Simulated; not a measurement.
# Cu30CO2 slab, Cu30 slab: relaxing the atoms and nudged elastic band

Aim: for Cu30CO2 slab, Cu30 slab, 4 runs in a chain (relaxing the atoms and nudged elastic band).

Method: DFT PBE, scalar-relativistic, plane waves, PAW.

1 further run of the same task is left out (it didn't finish).

## 1. Starting point

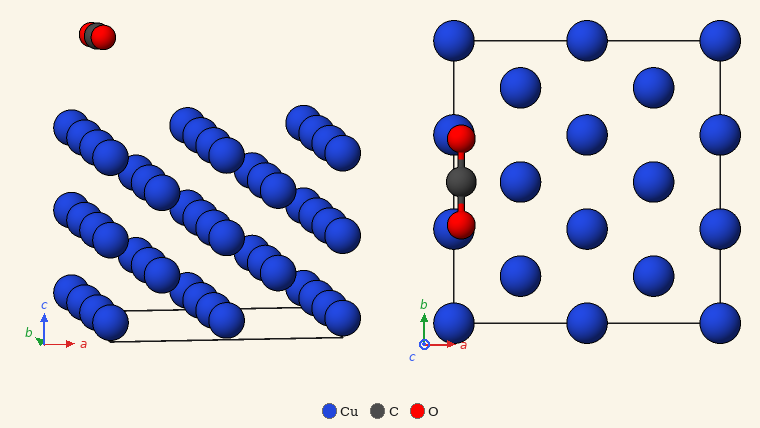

The starting structure, seen from the side (left, normal up) and from above (right) (copper blue, carbon dark grey, oxygen red). Atoms on the faces are drawn again on the opposite ones.

As a file:

```xyz
33
Lattice="7.2300 0.0000 0.0000 0.0000 7.6686 0.0000 0.0000 0.0000 22.1124" Properties=species:S:1:pos:R:3 pbc="T T T"
Cu    0.0000    0.0000    8.5000
Cu    3.6150    0.0000    8.5000
Cu    0.0000    2.5562    8.5000
Cu    3.6150    2.5562    8.5000
Cu    0.0000    5.1124    8.5000
Cu    3.6150    5.1124    8.5000
Cu    1.8075    1.2781    9.7781
Cu    5.4225    1.2781    9.7781
Cu    1.8075    3.8343    9.7781
Cu    5.4225    3.8343    9.7781
Cu    1.8075    6.3905    9.7781
Cu    5.4225    6.3905    9.7781
Cu    0.0000    0.0000   11.0562
Cu    3.6150    0.0000   11.0562
Cu    0.0000    2.5562   11.0562
Cu    3.6150    2.5562   11.0562
Cu    0.0000    5.1124   11.0562
Cu    3.6150    5.1124   11.0562
Cu    1.8075    1.2781   12.3343
Cu    5.4225    1.2781   12.3343
Cu    1.8075    3.8343   12.3343
Cu    5.4225    3.8343   12.3343
Cu    1.8075    6.3905   12.3343
Cu    5.4225    6.3905   12.3343
Cu    0.0000    0.0000   13.6124
Cu    3.6150    0.0000   13.6124
Cu    0.0000    2.5562   13.6124
Cu    3.6150    2.5562   13.6124
Cu    0.0000    5.1124   13.6124
Cu    3.6150    5.1124   13.6124
C     0.2000    3.8343   16.9124
O     0.2000    2.6643   17.0124
O     0.2000    5.0043   16.8124
```

## 2. Relaxing the atoms: Cu30CO2 slab, no spin

Input file input.yaml:

```yaml
crystal:
  lattice:
    - [7.23, 0.0, 0.0]
    - [0.0, 7.668573042, 0.0]
    - [0.0, 0.0, 22.112382028]
  atoms:
    - { symbol: Cu, position: [0.0, 0.0, 0.3844000158] }
    - { symbol: Cu, position: [0.5, 0.0, 0.3844000158] }
    - { symbol: Cu, position: [0.0, 0.3333333333, 0.3844000158] }
    - { symbol: Cu, position: [0.5, 0.3333333333, 0.3844000158] }
    - { symbol: Cu, position: [0.0, 0.6666666667, 0.3844000158] }
    - { symbol: Cu, position: [0.5, 0.6666666667, 0.3844000158] }
    - { symbol: Cu, position: [0.25, 0.1666666667, 0.4422000079] }
    - { symbol: Cu, position: [0.75, 0.1666666667, 0.4422000079] }
    - { symbol: Cu, position: [0.25, 0.5, 0.4422000079] }
    - { symbol: Cu, position: [0.75, 0.5, 0.4422000079] }
    - { symbol: Cu, position: [0.25, 0.8333333333, 0.4422000079] }
    - { symbol: Cu, position: [0.75, 0.8333333333, 0.4422000079] }
    - { symbol: Cu, position: [0.0, 0.0, 0.5] }
    - { symbol: Cu, position: [0.5, 0.0, 0.5] }
    - { symbol: Cu, position: [0.0, 0.3333333333, 0.5] }
    - { symbol: Cu, position: [0.5, 0.3333333333, 0.5] }
    - { symbol: Cu, position: [0.0, 0.6666666667, 0.5] }
    - { symbol: Cu, position: [0.5, 0.6666666667, 0.5] }
    - { symbol: Cu, position: [0.25, 0.1666666667, 0.5577999921] }
    - { symbol: Cu, position: [0.75, 0.1666666667, 0.5577999921] }
    - { symbol: Cu, position: [0.25, 0.5, 0.5577999921] }
    - { symbol: Cu, position: [0.75, 0.5, 0.5577999921] }
    - { symbol: Cu, position: [0.25, 0.8333333333, 0.5577999921] }
    - { symbol: Cu, position: [0.75, 0.8333333333, 0.5577999921] }
    - { symbol: Cu, position: [0.0, 0.0, 0.6155999842] }
    - { symbol: Cu, position: [0.5, 0.0, 0.6155999842] }
    - { symbol: Cu, position: [0.0, 0.3333333333, 0.6155999842] }
    - { symbol: Cu, position: [0.5, 0.3333333333, 0.6155999842] }
    - { symbol: Cu, position: [0.0, 0.6666666667, 0.6155999842] }
    - { symbol: Cu, position: [0.5, 0.6666666667, 0.6155999842] }
    - { symbol: C, position: [0.0276625173, 0.5, 0.7648376374] }
    - { symbol: O, position: [0.0276625173, 0.3474292422, 0.7693599905] }
    - { symbol: O, position: [0.0276625173, 0.6525707578, 0.7603152843] }
scf:
  occupations: { method: gaussian, width: 0.1 }
output:
  forces: true
  write_density: true
  write_potential: true
  elf: true
  volumetric_format: npy
hamiltonian:
  xc: pbe
kpoints:
  mp_grid: { grid: [4, 4, 1] }
efield:
  axis: 3
  dipole_correction: true
relax:
  f_tol: 0.03
  max_steps: 30
  constraints: [{ sites: [0, 1, 2, 3, 4, 5, 6, 7, 8, 9, 10, 11] }]
```

Run with:

```bash
$ dft run input.yaml --threads 8 --pin off --max-ram 18432MiB --backend cpu --events-out ev --progress --plain --runs-dir out
```

The log of the run:

```text
Warning: RAYON_NUM_THREADS=8 ignored (pool sized by the plan → 8); use --threads N
Engine: dft, aarch64-unknown-linux-gnu
Pseudopotentials: kind: paw
Pseudopotential: Cu, paw, valence charge 19, recommended cutoff 420 eV (normal), Cu.paw
Pseudopotential: C, paw, valence charge 4, recommended cutoff 420 eV (normal), C.paw
Pseudopotential: O, paw, valence charge 6, recommended cutoff 420 eV (normal), O.paw
Functional definition: PBE
  parameter kappa = 0.804
  parameter beta = 0.06672455060314922
  exchange = pbe_x(kappa = kappa, mu = beta*pi^2/3)
  correlation = pbe_c(beta = beta)
Crystal: 33 atoms, lattice volume = 1225.994 Å³
Basis set: ecut = 420 eV, 23941 PW (Γ), exchange–correlation on 100×108×300 points (8 copies of the dense FFT grid, shifted against one another)
Bands: 352, of which v1, the nominal top of the filled ones, is band 293 counted from 1 (292 counted from 0)
Symmetry: 1 space group operations
Space group: P1 (ITA 1), of the structure as read, at distance tolerance 1.1e-4 Å
k-points: 10 of 16 (time reversal used)
Non-local potential: Cu, projectors of the file, l = 0: 3, l = 1: 2, l = 2: 3, l = 3: 1
Non-local potential: C, projectors of the file, l = 0: 2, l = 1: 2, l = 2: 1
Non-local potential: O, projectors of the file, l = 0: 2, l = 1: 2, l = 2: 1
PAW form: soft (Blöchl's): semilocal exchange-correlation on the pseudo side does not see the compensation charge
PAW one-centre angular grid: Cu, 590 points (default); XC on 64 Gauss nodes
PAW one-centre angular grid: C, 110 points (default); XC on 64 Gauss nodes
PAW one-centre angular grid: O, 110 points (default); XC on 64 Gauss nodes
Initial density: superposition of atomic densities (neutral atoms: chi_scale 0, normalization atom), corrected by the library's trained network
Initial wavefunctions: pseudopotential atomic-orbital guess
Functional: x = pbe(κ = 0.804, μ = 0.2195149727645171), c = pbe(β = 0.06672455060314922)
SCF iter   1: F=—  HF=-200128.925597 eV  |F-HF|=—  |Δ(HF+E_count)|=         —  Δρ=2.47e-3  dr2=1.54e-1  ethr=1.77e-3  p=-0.134 e·Å  D=-1.98e-2 V/Å  ΔV_dip=0.44 eV  dr2_dipole=2.19e-2  V_vac-E_F(+/−)=4.67/4.23 eV  ⟨swp⟩=7.0  Hψ=15058  notcnv=0  defer=263
efield: sawtooth ramp at fractional position 0.0269 (placed from the atoms, in the widest stretch of the axis that holds none; the zero of the levels goes with the place), width 0.1000; the density the first Hamiltonian is built on has a dipole p = -0.134 e·Å; the dipole correction subtracts the counter field D = -1.98e-2 V/Å, which shifts the + side's vacuum level by +0.44 eV against the − side's; the planar-averaged density in the ramp window peaks in size at 3.3e-5 e/Å³
preconditioner: auto → LDOS  [metal: Δε(μ)=0.013 eV  Ē_g=7.886 eV  σ=0.100 eV  W_gap=0.08  n_scr=284 (ndim 8)  ℏωp=19.7 eV  f_vac=0.623  D(μ)=14.38/eV (n_scr^D=66)  β→1.0]
SCF iter   2: F=—  HF=-200128.966893 eV  |F-HF|=—  |Δ(HF+E_count)|=   4.13e-2  Δρ=4.36e-3  dr2=2.40e-1  ethr=2.62e-5  p=0.063 e·Å  D=9.35e-3 V/Å  ΔV_dip=-0.21 eV  dr2_dipole=6.19e-3  V_vac-E_F(+/−)=4.11/4.31 eV  ⟨swp⟩=3.2  Hψ=6714  notcnv=0  defer=430
SCF iter   3: F=—  HF=-200128.927203 eV  |F-HF|=—  |Δ(HF+E_count)|=   3.97e-2  Δρ=3.06e-3  dr2=8.13e-2  ethr=2.62e-5  p=0.034 e·Å  D=5.02e-3 V/Å  ΔV_dip=-0.11 eV  dr2_dipole=2.89e-4  V_vac-E_F(+/−)=4.17/4.28 eV  ⟨swp⟩=3.0  Hψ=6699  notcnv=0  defer=402
SCF iter   4: F=—  HF=-200128.908703 eV  |F-HF|=—  |Δ(HF+E_count)|=   1.85e-2  Δρ=6.91e-4  dr2=5.39e-3  ethr=1.39e-5  p=0.026 e·Å  D=3.83e-3 V/Å  ΔV_dip=-0.08 eV  dr2_dipole=5.27e-6  V_vac-E_F(+/−)=4.18/4.27 eV  ⟨swp⟩=3.0  Hψ=4738  notcnv=0  defer=402
SCF iter   5: F=—  HF=-200128.907611 eV  |F-HF|=—  |Δ(HF+E_count)|=   1.09e-3  Δρ=2.93e-4  dr2=7.43e-4  ethr=9.19e-7  p=0.026 e·Å  D=3.87e-3 V/Å  ΔV_dip=-0.09 eV  dr2_dipole=1.40e-6  V_vac-E_F(+/−)=4.18/4.27 eV  ⟨swp⟩=3.0  Hψ=4941  notcnv=0  defer=402
SCF iter   6: F=—  HF=-200128.907532 eV  |F-HF|=—  |Δ(HF+E_count)|=   7.92e-5  Δρ=6.13e-5  dr2=5.90e-5  ethr=1.27e-7  p=0.027 e·Å  D=3.96e-3 V/Å  ΔV_dip=-0.09 eV  dr2_dipole=1.43e-7  V_vac-E_F(+/−)=4.18/4.27 eV  ⟨swp⟩=2.0  Hψ=4758  notcnv=0  defer=402
SCF iter   7: F=—  HF=-200128.907597 eV  |F-HF|=—  |Δ(HF+E_count)|=   6.53e-5  Δρ=9.42e-5  dr2=7.11e-5  ethr=3.84e-9  p=0.026 e·Å  D=3.89e-3 V/Å  ΔV_dip=-0.09 eV  dr2_dipole=3.20e-8  V_vac-E_F(+/−)=4.19/4.27 eV  ⟨swp⟩=12.5  Hψ=34222  notcnv=0
SCF iter   8: F=-200128.907595 eV  HF=-200128.907598 eV  |F-HF|=3.63e-6  |Δ(HF+E_count)|=   1.23e-6  Δρ=3.07e-5  dr2=7.32e-6  ethr=3.84e-9  p=0.026 e·Å  D=3.86e-3 V/Å  ΔV_dip=-0.09 eV  dr2_dipole=9.66e-9  V_vac-E_F(+/−)=4.19/4.27 eV  ⟨swp⟩=9.8  Hψ=28618  notcnv=0
SCF 1 converged in 8 iterations: F = -200128.907595 eV  dr2 = 7.32e-6
relax step   1: F+E_penalty+E_count = -200128.90759467 eV  Δ(F+E_penalty+E_count) = +0.000e0 eV  max|allowed force component| = 4.141e-1 eV/Å  Δτ_max = 0.0000 Å  (8 SCF iters, dr2 threshold 2.25e-5 eV, accepted)
[... 12 lines left out ...]
relax step   2: F+E_penalty+E_count = -200128.99150845 eV  Δ(F+E_penalty+E_count) = -8.391e-2 eV  max|allowed force component| = 2.843e-1 eV/Å  Δτ_max = 0.1084 Å  (6 SCF iters, dr2 threshold 1.07e-5 eV, accepted)
[... 20 lines left out ...]
relax step   4: F+E_penalty+E_count = -200129.05285576 eV  Δ(F+E_penalty+E_count) = -4.560e-6 eV  max|allowed force component| = 1.354e-2 eV/Å  Δτ_max = 0.0000 Å  (4 SCF iters, accepted)
NSCF: frozen V_eff on 10 k-points
the search or the solves at the SCF's close may have found levels that the self-consistency loop had missed (the run counts none). By its estimate they hold under 1e-12 electrons; where the run keeps them, the occupations were computed again with them
[... 1 line left out ...]
WARN: The output density's exchange-correlation potential varies sharply where the density is thin. Do not read a vacuum level from v_tot or v_xc, or from such a field of the output density. On a cell that repeats whose density bears no net charge and no dipole along the vacuum's axis use v_es (v_loc + v_h of the components); under efield.dipole_correction with no amplitude use v_es + v_field, which holds any external_charges[].barrier, or the levels of the report's work_function block, which leave it out; under a non-zero efield.amplitude the vacuum is tilted and has no level; on a cell that repeats and bears such a dipole with no correction it is tilted too, and efield.dipole_correction with no amplitude gives each side of its ramp a level where efield: is served; in a cell that repeats whose density bears a net charge (total_charge, or a fill off its count) it is curved and has none; of a slab under crystal.periodic whose density bears no net charge use v_es, which has a level on each side, short of where the two are joined; of another it falls or rises all the way out and has none; of a slab beside external_charges read slab_vacuum_level instead, which it has where they leave it neutral. The grid or the basis barely resolves most such structure, and the values can differ between equally converged runs; as a rule a tighter scf.convergence.dr2_threshold does not remove it. Where the density itself ripples (under the LDA too) a higher basis.ecutwfc lessens it. The files hold the spikes' plane waves up to the density's cutoff. Files: v_tot_of_output_density and the like, and their columns of v_z.tsv (output.write_potential); v_xc_of_output_density and the like, and their columns of v_comp_z.tsv (output.write_potential_components). Measured: with its Gaussian average of σ = 0.25 Å subtracted twice, the exchange-correlation potential is over 0.1 eV at 1803 of the grid points where the equally averaged density (valence and model cores) is under 1e-3 e/Å³, and 0.823 eV at the most among them, at an averaged density of 3.5e-4 e/Å³. The input density's (outcome.potential() and, of a run that writes arrays, v_tot and v_xc) is over 0.1 eV, so measured, at 1875 points of its own thin density, 0.824 eV at the most. See output.write_potential in the manual, Limitations
SCF converged after 4 iterations
Free energy (F): -200129.052856 eV
Harris-Foulkes:  -200129.052856 eV  (|F-HF|=8.59e-9)
Internal energy: -200128.988564 eV  (E = F + TS)
E sigma→0 (E₀):  -200129.020710 eV
Entropy (-TS):   -0.064292 eV (-1.948 meV/atom)
Fermi energy:    2.066151 eV
Dipole field:    D = -0.000725 V/Å  (p = -0.004913 e·Å, saw-weighted, corrected)
Work function:   Φ+ = 4.2918 eV   Φ− = 4.2757 eV
Levels:          The Fermi level and band energies are counted from a zero that moves with the ramp; work functions are not
--- Per-component energies (eV) ---
  E_band       = -19184.141038
  E_kinetic    = 9420.483479
  E_local      = -1112644.337966  (includes V_loc(G=0)·N_el)
  E_nonlocal   = 11885.947486
  E_hartree    = 544787.638517
  E_xc         = -2850.420313
  E_vxc        = -3670.668719  (∫ρ·V_xc dr)
  E_paw        = -50364.664267  (= ΣΔE_a)
  E_vpaw       = -13750.303072  (= ΣTr[D̂ρ^β])
  E_aug_tail   = 0.013186  (compensation charges beyond the density's cutoff)
  E_efield     = 0.000002  (sawtooth field / dipole correction)
  E_vefield    = -0.654261  (∫n·V_field dr)
  E_ewald      = 399636.351311
  E_smearing   = -0.064292  (= −TS)
  E_closure    = -0.000000  (closes the sum)
  Σ components = -200129.052856   (vs F -200129.052856, Δ=0.00e0)
--- Forces (eV/Å), atoms counted from 1 ---
  atom   1  Cu     0.00001427    -0.00025760     0.36683489
  atom   2  Cu    -0.00001203    -0.00040066     0.36258025
  atom   3  Cu     0.00002175    -0.00081679     0.36011498
  atom   4  Cu    -0.00003757    -0.00036587     0.36265144
  atom   5  Cu    -0.00000901     0.00107939     0.36380201
  atom   6  Cu    -0.00001034     0.00078204     0.36253808
  atom   7  Cu    -0.00067161    -0.00189538    -0.36037899
  atom   8  Cu     0.00082882    -0.00202478    -0.36017845
  atom   9  Cu    -0.00043443     0.00082919    -0.35630163
  atom  10  Cu     0.00050434     0.00082903    -0.35647556
  atom  11  Cu    -0.00164291     0.00085726    -0.36093502
  atom  12  Cu     0.00170183     0.00097779    -0.36045171
  atom  13  Cu    -0.00005996     0.00068425    -0.00883283
  atom  14  Cu     0.00004145     0.00022902    -0.01274506
  atom  15  Cu    -0.00017957    -0.00184175    -0.00821243
  atom  16  Cu     0.00009189    -0.00037305    -0.01354213
  atom  17  Cu    -0.00012714     0.00108092    -0.01099476
  atom  18  Cu     0.00006096     0.00020577    -0.01337181
  atom  19  Cu    -0.00549342    -0.00058520     0.00236932
  atom  20  Cu     0.00574529    -0.00030863     0.00293466
  atom  21  Cu    -0.00222983    -0.00149622     0.00252951
  atom  22  Cu     0.00271002    -0.00141464     0.00316584
  atom  23  Cu    -0.00316802     0.00210328     0.00181027
  atom  24  Cu     0.00348554     0.00174408     0.00255537
  atom  25  Cu    -0.00026691     0.00192281     0.00130230
  atom  26  Cu     0.00002119    -0.00032202     0.00850821
  atom  27  Cu    -0.00070427    -0.00648052    -0.00343150
  atom  28  Cu     0.00014660     0.00033222     0.00898208
  atom  29  Cu    -0.00062772     0.00423581     0.00398026
  atom  30  Cu     0.00028486     0.00011006     0.00847662
  atom  31  C      0.00082939    -0.00303815    -0.00159738
  atom  32  O     -0.00002465    -0.00976306     0.00130032
  atom  33  O     -0.00079210     0.01338294     0.00117062
  max |Σ_I F_I| component: 1.58e-4 eV/Å
--- Band table (eV; the first three rows and the last of 10) ---
[... 4 lines left out ...]
--- Relaxed structure (4 steps of the walk, 4 accepted, 0 SCFs on fresh bases) ---
  F+E_penalty+E_count = -200129.05285576 eV   max|allowed force component| = 1.354e-2 eV/Å
  atoms:
    - { symbol: Cu, position: [0.0, 0.0, 0.3844000157999999] }
    - { symbol: Cu, position: [0.49999999999999994, 0.0, 0.3844000157999999] }
    - { symbol: Cu, position: [0.0, 0.3333333333, 0.3844000157999999] }
    - { symbol: Cu, position: [0.49999999999999994, 0.3333333333, 0.3844000157999999] }
    - { symbol: Cu, position: [0.0, 0.6666666667, 0.3844000157999999] }
    - { symbol: Cu, position: [0.49999999999999994, 0.6666666667, 0.3844000157999999] }
    - { symbol: Cu, position: [0.24999999999999997, 0.1666666667, 0.44220000789999997] }
    - { symbol: Cu, position: [0.7499999999999999, 0.1666666667, 0.44220000789999997] }
    - { symbol: Cu, position: [0.24999999999999997, 0.5, 0.44220000789999997] }
    - { symbol: Cu, position: [0.7499999999999999, 0.5, 0.44220000789999997] }
    - { symbol: Cu, position: [0.24999999999999997, 0.8333333332999999, 0.44220000789999997] }
    - { symbol: Cu, position: [0.7499999999999999, 0.8333333332999999, 0.44220000789999997] }
    - { symbol: Cu, position: [3.3858919351731277e-6, -1.3488585271306063e-5, 0.4997119180302198] }
    - { symbol: Cu, position: [0.5000010933194144, -3.003034401708582e-5, 0.4996310374886814] }
    - { symbol: Cu, position: [6.4553789393788855e-6, 0.33331770099394453, 0.4995900001993482] }
    - { symbol: Cu, position: [0.49999764845931116, 0.33335940791921126, 0.49963103413981697] }
    - { symbol: Cu, position: [7.123498134274551e-6, 0.6666788851346583, 0.49966233025284607] }
    - { symbol: Cu, position: [0.4999976288515811, 0.6666469601028936, 0.49963331811996614] }
    - { symbol: Cu, position: [0.25009727131675136, 0.16661222283202018, 0.5601231281839909] }
    - { symbol: Cu, position: [0.7499036652287039, 0.1666052298254627, 0.5601245812394997] }
    - { symbol: Cu, position: [0.24997613823473408, 0.500008822550385, 0.5601920431467304] }
    - { symbol: Cu, position: [0.7500254679553978, 0.5000130077489774, 0.560178485773335] }
    - { symbol: Cu, position: [0.25001675370955795, 0.8333316997027813, 0.5601295486841062] }
    - { symbol: Cu, position: [0.7499906450764108, 0.8333342007966974, 0.5601365668529688] }
    - { symbol: Cu, position: [9.905930857371252e-6, 1.7855587543968418e-5, 0.6126010924413043] }
    - { symbol: Cu, position: [0.49999786814751307, -3.394567451064656e-5, 0.6124960026256149] }
    - { symbol: Cu, position: [-1.8676814634101655e-6, 0.33332977737346303, 0.6124822923531539] }
    - { symbol: Cu, position: [0.5000012394689866, 0.33335283405553734, 0.6124643172536892] }
    - { symbol: Cu, position: [6.927923411246465e-6, 0.6665928573161963, 0.6125729176312448] }
    - { symbol: Cu, position: [0.49999909119508734, 0.6666253584380006, 0.6124652050111299] }
    - { symbol: C, position: [0.028218778712116848, 0.502411843223306, 0.773498924276443] }
    - { symbol: O, position: [0.028675621840775652, 0.3502352092949701, 0.7776448658110926] }
    - { symbol: O, position: [0.02772989207781234, 0.6546540816602904, 0.7694212671439219] }
```

It took 7.8 min on 8 threads of Arm Neoverse V2, shared host; peak memory 13 GiB.

Step by step:

```csv
step,energy from step 1 (eV/cell),largest force component (eV/Å)
1,0.0000,0.4141
2,-0.0839,0.2843
3,-0.1453,0.0136
4,-0.1453,0.0135
```

Step 1 is the start.

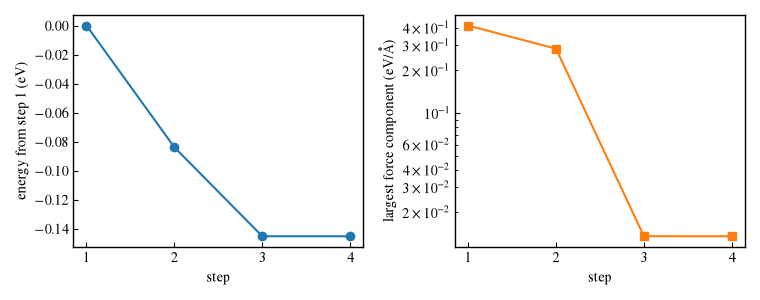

Energy and largest force along the relaxation.

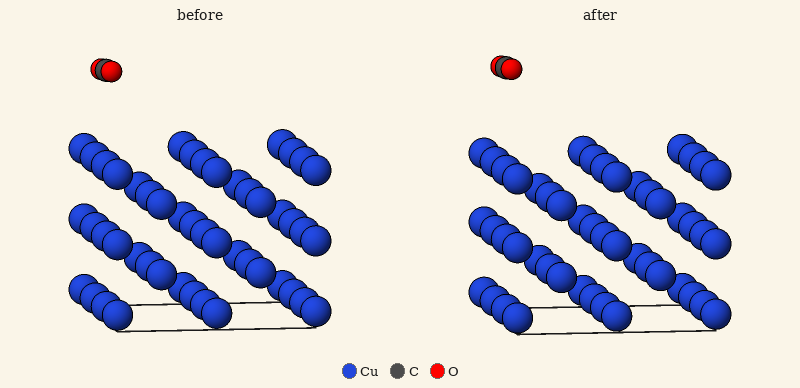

Before and after, at one scale.

A dipole layer in the vacuum cancels the field that periodic copies would set up if the slab's two faces differ.

Atoms 1, 2, 3, 4, 5, 6, 7, 8, 9, 10, 11, 12 (counted from 1; the input counts from 0) are held at their places.

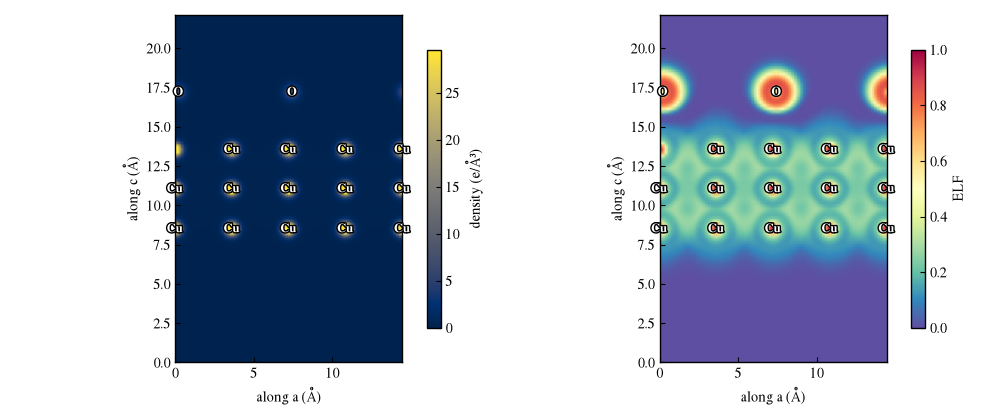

Density (left) and ELF (right) in a lattice plane of the grid's cell (edges 7.23 and 22.11 Å, at 0.333 of the third edge), which holds Cu and O. Only atoms in the plane are labelled; the density scale stops at 29.58 e/Å³. Both are smooth fields of the valence electrons: close to the nuclei they are not physical.

Outside the cores ELF peaks at 0.89 beside O, off the lines to its neighbours, 0.6 Å from O; 0.83 on the C–O line, 0.5 Å from C.

[end of part 1 of 3]
